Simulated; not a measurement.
# Na on Mo(110): change of the work function

Aim: the work function of Mo(110) at several coverages of Na (hollow site), and the dipole that each adsorbate carries.

Main program and level: unnamed code; plane-wave DFT, PBE, built-in PAW.

### Step 1. The starting structure

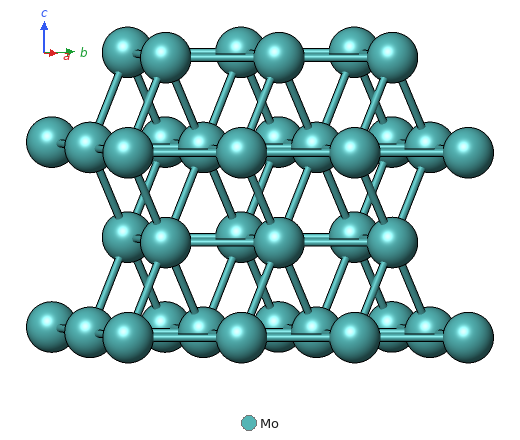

Start, viewed from the side, with the c axis up; molybdenum teal. 2×3×1 cells are drawn. Some periodic images of atoms are drawn too.

The cell holds 4 atoms: 4 Mo. Its edges and angles: a = 2.728 Å, b = 2.728 Å, c = 24.682 Å, α = 90.0°, β = 90.0°, γ = 70.5°. Vacuum lies along c.

### Step 2. The clean slab

The bare slab comes first, as the zero from which every change is counted. The two lowest layers are held at bulk places and the upper ones relax. The dipole correction removes the false field that a one-sided slab makes across the periodic vacuum, so each face gets a flat vacuum level of its own.

Input file input.yaml:

```yaml
crystal:
  lattice:
    - [2.2273863607, -1.575, 0.0]
    - [2.2273863607, 1.575, 0.0]
    - [0.0, 0.0, 24.6821590822]
  atoms:
    - { symbol: Mo, position: [0.0, 0.0, 0.3646358477] }
    - { symbol: Mo, position: [0.5, 0.5, 0.4548786159] }
    - { symbol: Mo, position: [0.0, 0.0, 0.5451213841] }
    - { symbol: Mo, position: [0.5, 0.5, 0.6353641523] }
kpoints:
  mp_grid: { grid: [12, 12, 1] }
hamiltonian:
  xc: pbe
scf:
  occupations: { method: fermi_dirac, width: 0.1 }
  convergence: { dr2_threshold: 1.0e-08 }
efield:
  axis: 3
  dipole_correction: true
  ramp_position: 0.97
  ramp_width: 0.06
relax:
  f_tol: 0.02
  max_steps: 60
  constraints: [{ sites: [0, 1] }]
output:
  write_potential: true
  write_density: true
  volumetric_format: npy
```

Run with:

```console
$ dft run input.yaml --threads 4 --pin off --max-ram 16384MiB --backend cpu --events-out ev --progress --plain --runs-dir out
```

Numbers of over 12 decimals in the logs are rounded to 6 here.

What it wrote:

```text
Engine: dft, aarch64-unknown-linux-gnu
Pseudopotentials: kind: paw
Pseudopotential: Mo, paw, valence charge 14, recommended cutoff 420 eV (normal), Mo.paw
Functional definition: PBE
  parameter kappa = 0.804
  parameter beta = 0.066725
  exchange = pbe_x(kappa = kappa, mu = beta*pi^2/3)
  correlation = pbe_c(beta = beta)
Crystal: 4 atoms, lattice volume = 173.177 Å³
Basis set: ecut = 420 eV, 3445 PW (Γ), exchange–correlation on 40×40×360 points (8 copies of the dense FFT grid, shifted against one another)
Bands: 34, of which v1, the nominal top of the filled ones, is band 28 counted from 1 (27 counted from 0)
Symmetry: 4 space group operations
k-points: 43 of 144
Non-local potential: Mo, projectors of the file, l = 0: 3, l = 1: 2, l = 2: 2, l = 3: 1
PAW form: soft (Blöchl's): semilocal exchange-correlation on the pseudo side does not see the compensation charge
PAW one-centre angular grid: Mo, 590 points (default); XC on 64 Gauss nodes
Initial density: superposition of atomic densities (neutral atoms: chi_scale 0, normalization atom), corrected by the library's trained network
Initial wavefunctions: pseudopotential atomic-orbital guess
Functional: x = pbe(κ = 0.804, μ = 0.219515), c = pbe(β = 0.066725)
SCF iter   1: F=—  HF=-19821.647128 eV  |F-HF|=—  |Δ(HF+E_count)|=         —  Δρ=3.78e-3  dr2=1.40e-1  ethr=1.77e-3  p=-0.000 e·Å  D=-4.77e-14 V/Å  ΔV_dip=0.00 eV  dr2_dipole=1.17e-6  V_vac-E_F(+/−)=4.86/4.86 eV  ⟨swp⟩=8.9  Hψ=15645  notcnv=0  defer=5
efield: sawtooth ramp at fractional position 0.9700 (set: `efield.ramp_position`, or a place that a band, a saddle search or an elastic batch's reference lends), width 0.0600; the density the first Hamiltonian is built on has a dipole p = -0.000 e·Å; the dipole correction subtracts the counter field D = -4.77e-14 V/Å, which shifts the + side's vacuum level by +0.00 eV against the − side's; the planar-averaged density in the ramp window peaks in size at 1.4e-5 e/Å³
automatic band count: the SCF goes on with 40 bands, as 34 were too few: the levels above may hold too much charge
preconditioner: auto → LDOS  [metal: Δε(μ)=0.026 eV  Ē_g=5.170 eV  σ=0.100 eV  W_gap=0.07  n_scr=16 (ndim 8)  ℏωp=13.8 eV  f_vac=0.563  D(μ)=3.57/eV (n_scr^D=14)  β→1.0]
SCF iter   2: F=—  HF=-19821.643445 eV  |F-HF|=—  |Δ(HF+E_count)|=   3.68e-3  Δρ=1.93e-3  dr2=1.96e-2  ethr=2.50e-4  p=0.000 e·Å  D=4.94e-6 V/Å  ΔV_dip=-0.00 eV  dr2_dipole=1.04e-6  V_vac-E_F(+/−)=4.70/4.70 eV  ⟨swp⟩=2.1  Hψ=2763  notcnv=0  defer=21
SCF iter   3: F=—  HF=-19821.641432 eV  |F-HF|=—  |Δ(HF+E_count)|=   2.01e-3  Δρ=5.02e-4  dr2=1.45e-3  ethr=3.50e-5  p=0.000 e·Å  D=3.71e-6 V/Å  ΔV_dip=-0.00 eV  dr2_dipole=1.26e-7  V_vac-E_F(+/−)=4.72/4.72 eV  ⟨swp⟩=2.2  Hψ=2388  notcnv=0  defer=21
SCF iter   4: F=—  HF=-19821.641192 eV  |F-HF|=—  |Δ(HF+E_count)|=   2.41e-4  Δρ=1.36e-4  dr2=7.48e-5  ethr=2.60e-6  p=0.000 e·Å  D=1.73e-6 V/Å  ΔV_dip=-0.00 eV  dr2_dipole=3.26e-8  V_vac-E_F(+/−)=4.71/4.71 eV  ⟨swp⟩=3.0  Hψ=2598  notcnv=0  defer=21
SCF iter   5: F=—  HF=-19821.641212 eV  |F-HF|=—  |Δ(HF+E_count)|=   2.06e-5  Δρ=3.96e-5  dr2=6.14e-6  ethr=1.34e-7  p=0.000 e·Å  D=1.84e-7 V/Å  ΔV_dip=-0.00 eV  dr2_dipole=7.59e-10  V_vac-E_F(+/−)=4.70/4.70 eV  ⟨swp⟩=2.6  Hψ=2473  notcnv=0  defer=21
SCF iter   6: F=—  HF=-19821.641292 eV  |F-HF|=—  |Δ(HF+E_count)|=   7.97e-5  Δρ=1.55e-5  dr2=8.69e-7  ethr=1.10e-8  p=-0.000 e·Å  D=-9.75e-8 V/Å  ΔV_dip=0.00 eV  dr2_dipole=2.59e-12  V_vac-E_F(+/−)=4.70/4.70 eV  ⟨swp⟩=2.1  Hψ=2413  notcnv=0  defer=21
SCF iter   7: F=—  HF=-19821.641293 eV  |F-HF|=—  |Δ(HF+E_count)|=   4.78e-7  Δρ=4.02e-6  dr2=7.38e-8  ethr=1.55e-9  p=-0.000 e·Å  D=-1.25e-7 V/Å  ΔV_dip=0.00 eV  dr2_dipole=3.69e-11  V_vac-E_F(+/−)=4.69/4.69 eV  ⟨swp⟩=2.1  Hψ=2303  notcnv=0  defer=21
SCF iter   8: F=-19821.641293 eV  HF=-19821.641293 eV  |F-HF|=4.27e-9  |Δ(HF+E_count)|=   8.39e-8  Δρ=1.47e-6  dr2=6.62e-9  ethr=1.79e-11  p=-0.000 e·Å  D=-2.43e-8 V/Å  ΔV_dip=0.00 eV  dr2_dipole=1.83e-12  V_vac-E_F(+/−)=4.69/4.69 eV  ⟨swp⟩=10.7  Hψ=11440  notcnv=0
SCF 1 converged in 8 iterations: F = -19821.641293 eV  dr2 = 6.62e-9
  greatest PAW one-centre occupation: 0.998 electrons in one spin orbital (limit 2), on the Mo atom at site 0 (counted from 0), in its partial waves of l = 0
relax step   1: F+E_penalty+E_count = -19821.64129266 eV  Δ(F+E_penalty+E_count) = +0.000e0 eV  max|allowed force component| = 6.071e-1 eV/Å  Δτ_max = 0.0000 Å  (8 SCF iters, accepted)
Bands: 40, of which v1, the nominal top of the filled ones, is band 28 counted from 1 (27 counted from 0)
Initial density: handed on by an earlier stage of this run
Initial wavefunctions: those handed on with the density
iter 1 solved again at ethr=6.81e-4 eV; its pass at ethr=3.10e-3 eV (dr2=3.81e-1 eV) is discarded
SCF iter   1: F=—  HF=-19821.655302 eV  |F-HF|=—  |Δ(HF+E_count)|=         —  Δρ=9.01e-3  dr2=3.79e-1  ethr=6.81e-4  p=0.000 e·Å  D=7.11e-7 V/Å  ΔV_dip=-0.00 eV  dr2_dipole=2.16e-3  V_vac-E_F(+/−)=4.71/4.71 eV  ⟨swp⟩=1.6  Hψ=6582  notcnv=0  defer=26
efield: sawtooth ramp at fractional position 0.9700 (set: `efield.ramp_position`, or a place that a band, a saddle search or an elastic batch's reference lends), width 0.0600; the density the first Hamiltonian is built on has a dipole p = 0.000 e·Å; the dipole correction subtracts the counter field D = 7.11e-7 V/Å, which shifts the + side's vacuum level by -0.00 eV against the − side's; the planar-averaged density in the ramp window peaks in size at 3.6e-6 e/Å³
preconditioner: auto → LDOS  [metal: Δε(μ)=0.032 eV  Ē_g=5.280 eV  σ=0.100 eV  W_gap=0.08  n_scr=16 (ndim 8)  ℏωp=13.8 eV  f_vac=0.569  D(μ)=3.64/eV (n_scr^D=14)  β→1.0]
SCF iter   2: F=—  HF=-19821.637650 eV  |F-HF|=—  |Δ(HF+E_count)|=   1.77e-2  Δρ=4.01e-3  dr2=1.08e-1  ethr=6.78e-4  p=0.007 e·Å  D=7.44e-3 V/Å  ΔV_dip=-0.18 eV  dr2_dipole=1.22e-3  V_vac-E_F(+/−)=4.51/4.69 eV  ⟨swp⟩=2.3  Hψ=2710  notcnv=0  defer=26
SCF iter   3: F=—  HF=-19821.629266 eV  |F-HF|=—  |Δ(HF+E_count)|=   8.38e-3  Δρ=1.79e-3  dr2=1.82e-2  ethr=1.92e-4  p=0.006 e·Å  D=6.37e-3 V/Å  ΔV_dip=-0.16 eV  dr2_dipole=2.87e-4  V_vac-E_F(+/−)=4.55/4.71 eV  ⟨swp⟩=2.4  Hψ=3010  notcnv=0  defer=26
SCF iter   4: F=—  HF=-19821.625514 eV  |F-HF|=—  |Δ(HF+E_count)|=   3.75e-3  Δρ=4.20e-4  dr2=7.00e-4  ethr=3.26e-5  p=0.007 e·Å  D=7.29e-3 V/Å  ΔV_dip=-0.18 eV  dr2_dipole=1.75e-5  V_vac-E_F(+/−)=4.52/4.70 eV  ⟨swp⟩=3.0  Hψ=2790  notcnv=0  defer=26
[...]
SCF iter   2: F=—  HF=-19821.665870 eV  |F-HF|=—  |Δ(HF+E_count)|=   3.93e-3  Δρ=2.32e-3  dr2=4.41e-2  ethr=1.98e-4  p=0.006 e·Å  D=6.20e-3 V/Å  ΔV_dip=-0.15 eV  dr2_dipole=3.08e-3  V_vac-E_F(+/−)=4.55/4.71 eV  ⟨swp⟩=2.0  Hψ=2812  notcnv=0  defer=26
SCF iter   3: F=—  HF=-19821.662933 eV  |F-HF|=—  |Δ(HF+E_count)|=   2.94e-3  Δρ=8.29e-4  dr2=4.40e-3  ethr=7.87e-5  p=0.006 e·Å  D=6.03e-3 V/Å  ΔV_dip=-0.15 eV  dr2_dipole=6.38e-4  V_vac-E_F(+/−)=4.55/4.70 eV  ⟨swp⟩=2.0  Hψ=2291  notcnv=0  defer=26
SCF iter   4: F=—  HF=-19821.662283 eV  |F-HF|=—  |Δ(HF+E_count)|=   6.51e-4  Δρ=2.74e-4  dr2=4.17e-4  ethr=7.86e-6  p=0.005 e·Å  D=5.31e-3 V/Å  ΔV_dip=-0.13 eV  dr2_dipole=6.02e-5  V_vac-E_F(+/−)=4.57/4.70 eV  ⟨swp⟩=3.5  Hψ=3106  notcnv=0  defer=26
SCF iter   5: F=—  HF=-19821.662246 eV  |F-HF|=—  |Δ(HF+E_count)|=   3.68e-5  Δρ=7.82e-5  dr2=1.95e-5  ethr=7.45e-7  p=0.005 e·Å  D=5.03e-3 V/Å  ΔV_dip=-0.12 eV  dr2_dipole=1.51e-6  V_vac-E_F(+/−)=4.57/4.70 eV  ⟨swp⟩=2.5  Hψ=2546  notcnv=0  defer=26
SCF iter   6: F=—  HF=-19821.662253 eV  |F-HF|=—  |Δ(HF+E_count)|=   7.25e-6  Δρ=2.97e-5  dr2=1.84e-6  ethr=3.47e-8  p=0.005 e·Å  D=4.92e-3 V/Å  ΔV_dip=-0.12 eV  dr2_dipole=6.05e-9  V_vac-E_F(+/−)=4.57/4.70 eV  ⟨swp⟩=2.1  Hψ=2333  notcnv=0  defer=26
SCF iter   7: F=—  HF=-19821.662328 eV  |F-HF|=—  |Δ(HF+E_count)|=   7.45e-5  Δρ=1.27e-5  dr2=5.17e-7  ethr=3.28e-9  p=0.005 e·Å  D=4.84e-3 V/Å  ΔV_dip=-0.12 eV  dr2_dipole=2.83e-8  V_vac-E_F(+/−)=4.58/4.70 eV  ⟨swp⟩=2.1  Hψ=2436  notcnv=0  defer=26
SCF iter   8: F=—  HF=-19821.662328 eV  |F-HF|=—  |Δ(HF+E_count)|=   8.29e-8  Δρ=2.78e-6  dr2=3.22e-8  ethr=9.24e-10  p=0.005 e·Å  D=4.83e-3 V/Å  ΔV_dip=-0.12 eV  dr2_dipole=1.60e-9  V_vac-E_F(+/−)=4.58/4.70 eV  ⟨swp⟩=2.8  Hψ=3061  notcnv=0  defer=26
SCF iter   9: F=-19821.662328 eV  HF=-19821.662328 eV  |F-HF|=6.62e-9  |Δ(HF+E_count)|=   1.90e-8  Δρ=8.02e-7  dr2=1.26e-9  ethr=1.79e-11  p=0.005 e·Å  D=4.82e-3 V/Å  ΔV_dip=-0.12 eV  dr2_dipole=8.06e-15  V_vac-E_F(+/−)=4.58/4.70 eV  ⟨swp⟩=10.1  Hψ=11130  notcnv=0
SCF 3 converged in 9 iterations: F = -19821.662328 eV  dr2 = 1.26e-9
relax step   3: F+E_penalty+E_count = -19821.66232783 eV  Δ(F+E_penalty+E_count) = -2.104e-2 eV  max|allowed force component| = 1.718e-1 eV/Å  Δτ_max = 0.0695 Å  (9 SCF iters, accepted)
SCF iter   1: F=—  HF=-19821.663916 eV  |F-HF|=—  |Δ(HF+E_count)|=         —  Δρ=8.39e-4  dr2=3.50e-3  ethr=6.23e-5  p=0.005 e·Å  D=4.82e-3 V/Å  ΔV_dip=-0.12 eV  dr2_dipole=1.17e-4  V_vac-E_F(+/−)=4.57/4.69 eV  ⟨swp⟩=2.4  Hψ=3395  notcnv=0  defer=26
efield: sawtooth ramp at fractional position 0.9700 (set: `efield.ramp_position`, or a place that a band, a saddle search or an elastic batch's reference lends), width 0.0600; the density the first Hamiltonian is built on has a dipole p = 0.005 e·Å; the dipole correction subtracts the counter field D = 4.82e-3 V/Å, which shifts the + side's vacuum level by -0.12 eV against the − side's; the planar-averaged density in the ramp window peaks in size at 4.2e-6 e/Å³
preconditioner: auto → LDOS  [metal: Δε(μ)=0.010 eV  Ē_g=5.198 eV  σ=0.100 eV  W_gap=0.02  n_scr=16 (ndim 8)  ℏωp=13.8 eV  f_vac=0.567  D(μ)=3.47/eV (n_scr^D=14)  β→1.0]
SCF iter   2: F=—  HF=-19821.663778 eV  |F-HF|=—  |Δ(HF+E_count)|=   1.38e-4  Δρ=4.26e-4  dr2=1.37e-3  ethr=6.24e-6  p=0.004 e·Å  D=4.06e-3 V/Å  ΔV_dip=-0.10 eV  dr2_dipole=2.10e-5  V_vac-E_F(+/−)=4.60/4.70 eV  ⟨swp⟩=2.0  Hψ=2569  notcnv=0  defer=26
SCF iter   3: F=—  HF=-19821.663680 eV  |F-HF|=—  |Δ(HF+E_count)|=   9.75e-5  Δρ=1.70e-4  dr2=1.67e-4  ethr=2.44e-6  p=0.004 e·Å  D=4.18e-3 V/Å  ΔV_dip=-0.10 eV  dr2_dipole=3.14e-6  V_vac-E_F(+/−)=4.59/4.69 eV  ⟨swp⟩=2.0  Hψ=2242  notcnv=0  defer=26
SCF iter   4: F=—  HF=-19821.663648 eV  |F-HF|=—  |Δ(HF+E_count)|=   3.23e-5  Δρ=4.02e-5  dr2=5.53e-6  ethr=2.98e-7  p=0.004 e·Å  D=4.07e-3 V/Å  ΔV_dip=-0.10 eV  dr2_dipole=5.62e-7  V_vac-E_F(+/−)=4.60/4.70 eV  ⟨swp⟩=3.4  Hψ=3040  notcnv=0  defer=26
SCF iter   5: F=—  HF=-19821.663725 eV  |F-HF|=—  |Δ(HF+E_count)|=   7.67e-5  Δρ=1.23e-5  dr2=5.71e-7  ethr=9.88e-9  p=0.004 e·Å  D=3.99e-3 V/Å  ΔV_dip=-0.10 eV  dr2_dipole=4.19e-8  V_vac-E_F(+/−)=4.60/4.70 eV  ⟨swp⟩=2.7  Hψ=2627  notcnv=0  defer=26
SCF iter   6: F=—  HF=-19821.663725 eV  |F-HF|=—  |Δ(HF+E_count)|=   2.10e-7  Δρ=3.79e-6  dr2=5.79e-8  ethr=1.02e-9  p=0.004 e·Å  D=3.95e-3 V/Å  ΔV_dip=-0.10 eV  dr2_dipole=2.24e-9  V_vac-E_F(+/−)=4.60/4.70 eV  ⟨swp⟩=2.3  Hψ=2351  notcnv=0  defer=26
SCF iter   7: F=-19821.663725 eV  HF=-19821.663725 eV  |F-HF|=3.88e-9  |Δ(HF+E_count)|=   3.93e-8  Δρ=1.56e-6  dr2=8.52e-9  ethr=1.79e-11  p=0.004 e·Å  D=3.94e-3 V/Å  ΔV_dip=-0.10 eV  dr2_dipole=2.54e-10  V_vac-E_F(+/−)=4.60/4.70 eV  ⟨swp⟩=10.8  Hψ=11535  notcnv=0
SCF 4 converged in 7 iterations: F = -19821.663725 eV  dr2 = 8.52e-9
relax step   4: F+E_penalty+E_count = -19821.66372504 eV  Δ(F+E_penalty+E_count) = -1.397e-3 eV  max|allowed force component| = 6.160e-3 eV/Å  Δτ_max = 0.0105 Å  (7 SCF iters, accepted)
NSCF: frozen V_eff on 43 k-points
the band table was solved once a step of the walk had ended and its energy, with any forces and stress, was formed, with the checks that follow a solve (8320 applications of the Hamiltonian). They found nothing against the state; the energy, forces and stress were not computed again (output.eigenvalues in the input reference)
SCF converged after 7 iterations
Free energy (F): -19821.663725 eV
Harris-Foulkes:  -19821.663725 eV  (|F-HF|=3.88e-9)
Internal energy: -19821.546906 eV  (E = F + TS)
E sigma→0 (E₀):  -19821.605316 eV
Entropy (-TS):   -0.116819 eV (-29.205 meV/atom)
Fermi energy:    4.749028 eV
Dipole field:    D = 0.003959 V/Å  (p = 0.003789 e·Å, saw-weighted, corrected)
Work function:   Φ+ = 4.5981 eV   Φ− = 4.6959 eV
Levels:          The Fermi level and band energies are counted from a zero that moves with the ramp; work functions are not
--- Per-component energies (eV) ---
  E_band       = -1128.803101
  E_kinetic    = 1758.636077
  E_local      = -73076.344926  (includes V_loc(G=0)·N_el)
  E_nonlocal   = 573.008626
  E_hartree    = 35551.714988
  E_xc         = -730.509318
  E_vxc        = -911.323818  (∫ρ·V_xc dr)
  E_paw        = -12805.328642  (= ΣΔE_a)
  E_vpaw       = -576.218629  (= ΣTr[D̂ρ^β])
  E_aug_tail   = 0.000170  (compensation charges beyond the density's cutoff)
  E_efield     = 0.000007  (sawtooth field / dipole correction)
  E_vefield    = 0.002053  (∫n·V_field dr)
  E_ewald      = 28907.276112
  E_smearing   = -0.116819  (= −TS)
  E_closure    = -0.000000  (closes the sum)
  Σ components = -19821.663725   (vs F -19821.663725, Δ=0.00e0)
--- Forces (eV/Å), atoms counted from 1 ---
  atom   1  Mo     0.00000000     0.00000000     0.48968382
  atom   2  Mo     0.00000000    -0.00000000    -0.48732685
  atom   3  Mo     0.00000000    -0.00000000    -0.00615989
  atom   4  Mo     0.00000000     0.00000000     0.00374740
  max |Σ_I F_I| component: 5.55e-5 eV/Å
--- Band table (eV; the first three rows and the last of 43) ---
  k-point 0: bands = [... 24 lower, 3.2679, 3.3587, 3.5222, 3.7666, 4.8655, 5.1015, 5.8499, 5.9160, ... 8 higher]
  k-point 1: bands = [... 24 lower, 3.1262, 3.2374, 3.5562, 3.9741, 4.5550, 5.1890, 5.4643, 5.7715, ... 8 higher]
  k-point 2: bands = [... 24 lower, 2.9540, 3.0742, 3.7021, 3.9784, 4.4501, 4.6794, 5.6510, 5.7078, ... 8 higher]
  k-point 42: bands = [... 24 lower, 3.2412, 5.2680, 5.2859, 5.5507, 5.7353, 6.1980, 7.4154, 7.7054, ... 8 higher]
--- Relaxed structure (4 steps of the walk, 3 accepted, 0 SCFs on fresh bases) ---
  F+E_penalty+E_count = -19821.66372504 eV   max|allowed force component| = 6.160e-3 eV/Å
  atoms:
    - { symbol: Mo, position: [0.0, 0.0, 0.364636] }
    - { symbol: Mo, position: [0.500000, 0.500000, 0.454879] }
    - { symbol: Mo, position: [-3.9180990042764115e-19, 3.9180990042764115e-19, 0.546022] }
    - { symbol: Mo, position: [0.500000, 0.500000, 0.632974] }
```

The job ended after 25 s (4 threads of Arm Neoverse V1, shared host; peak memory 0.58 GiB).

Relaxation path:

```
step  energy less that of the first step (eV)  largest force component (eV/Å)
   1                                   0.0000                          0.6071
   2                                   0.0156                          0.8030
   3                                  -0.0210                          0.1718
   4                                  -0.0224                          0.0062
```

Relaxation step 2 was tried and not accepted.

The run keeps the 4 symmetry operations that it works with, so distortions that break them were not tested.

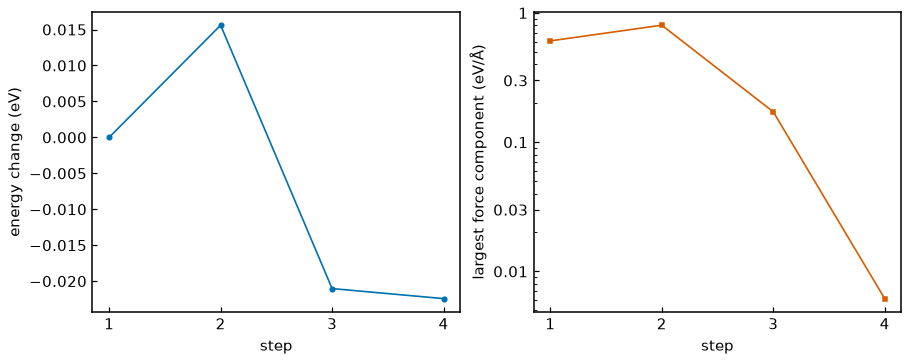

Energy and largest force along the relaxation.

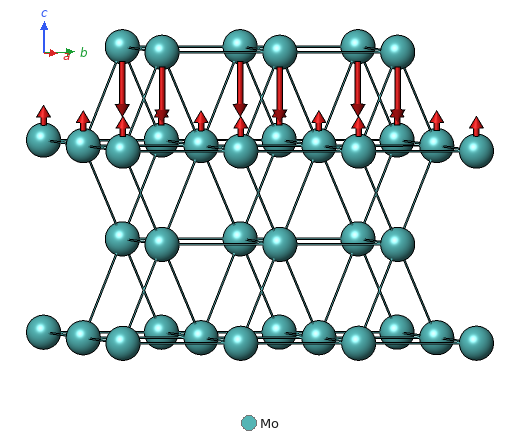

Displacements in the relaxation, exaggerated; the longest in the cell stands for 0.06 Å. 2×3×1 cells are drawn. Some periodic images of atoms are drawn too.

The atoms that moved most (Å):

```
atom     dx     dy      dz  length
 Mo4  0.000  0.000  -0.059   0.059
 Mo3  0.000  0.000   0.022   0.022
```

Final coordinates:

```xyz
4
Lattice="2.2274 -1.5750 0.0000 2.2274 1.5750 0.0000 0.0000 0.0000 24.6822" Properties=species:S:1:pos:R:3
Mo    0.0000    0.0000    9.0000
Mo    2.2274    0.0000   11.2274
Mo    0.0000    0.0000   13.4770
Mo    2.2274    0.0000   15.6232
```

Numbers from this step:

```
energy at zero smearing        : -19821.6053 eV
work function, upper face      : 4.598 eV
work function, lower face      : 4.696 eV
dipole along the normal        : 0.003789 e·Å
step between the vacuum levels : -0.09771 eV
```

Running mean over 2.227 Å of the planar mean; the ramp of the sawtooth is left out. Electron's electrostatic potential energy less the Fermi level against z:

```
z (Å)  electron's electrostatic potential energy less the Fermi level (eV)
    4                                                                 4.69
    5                                                                 4.68
    6                                                                 4.55
    7                                                                 3.21
    8                                                                -5.98
    9                                                                -12.4
   10                                                                -12.7
   11                                                                -12.9
   12                                                                -12.7
   13                                                                -12.8
   14                                                                -13.4
   15                                                                -13.3
   16                                                                -11.5
   17                                                                -1.49
   18                                                                 3.99
   19                                                                 4.54
   20                                                                 4.59
   21                                                                 4.60
```

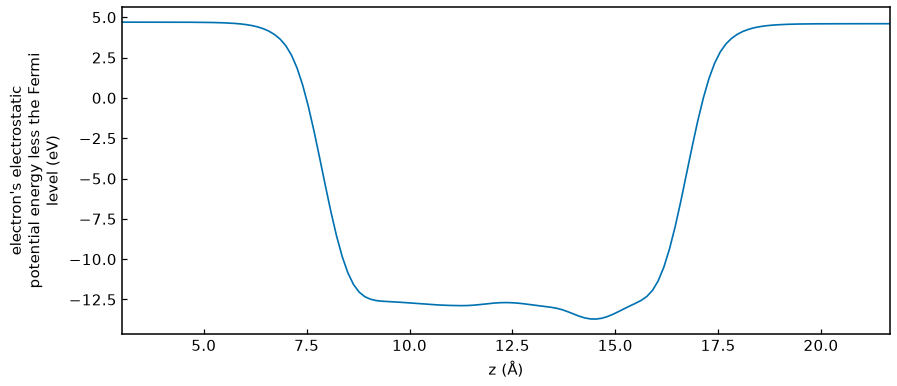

Electron's electrostatic potential energy less the Fermi level, plotted against z.

The relaxation took 4 steps and lowered the energy by 0.022 eV; the largest force on the free atoms ends at 0.0062 eV/Å.

The work function of the upper face is 4.60 eV.

[end of part 1 of 4]

[Logs are printed without paths, hosts, clocks, repeated set-up lines and the standing remarks that a program may print on its own settings, such as how far it seeks lower states.]

[Hosts, paths, dates, database ids (printed as entryN), source tags and the programs' standing remarks are cut or masked in the printed files.]

[Maps of the electrostatic potential energy from the program leave out the sawtooth potential of an applied field or a dipole correction, so their vacuum need not be flat; planar profiles and work functions include it.]
